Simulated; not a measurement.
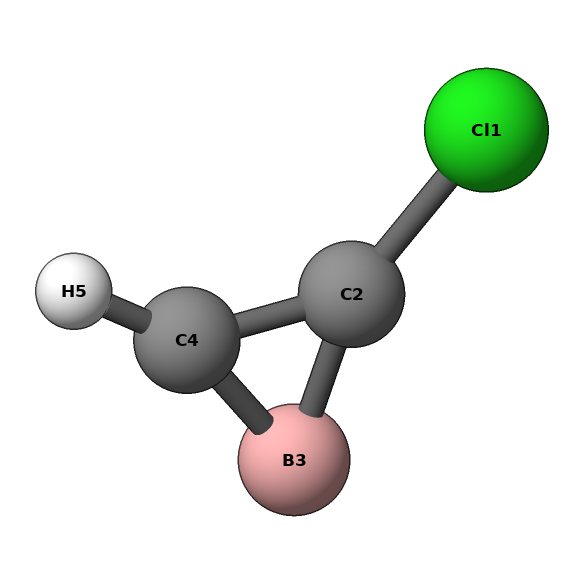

The questions are on Mulliken charges. Charge 0, doublet. The geometry was computed by an optimisation with PBE0-D4/def2-TZVP. No frequency run is at hand to confirm it as a minimum. Level of theory: UKS PBE0-D4/def2-TZVP.

List the Mulliken charges.

```
atom  value (e)
 Cl1      −0.03
  C2       0.07
  B3      −0.17
  C4      −0.04
  H5       0.17
```

Mulliken values depend strongly on the basis set and can even reverse the polarity of a bond.

The PBE0-D4/def2-TZVP run behind this (5 atoms in its input) took 27 s (wall time) on 2 threads of Arm Neoverse V1. The host was shared with other jobs. The program was a development build.
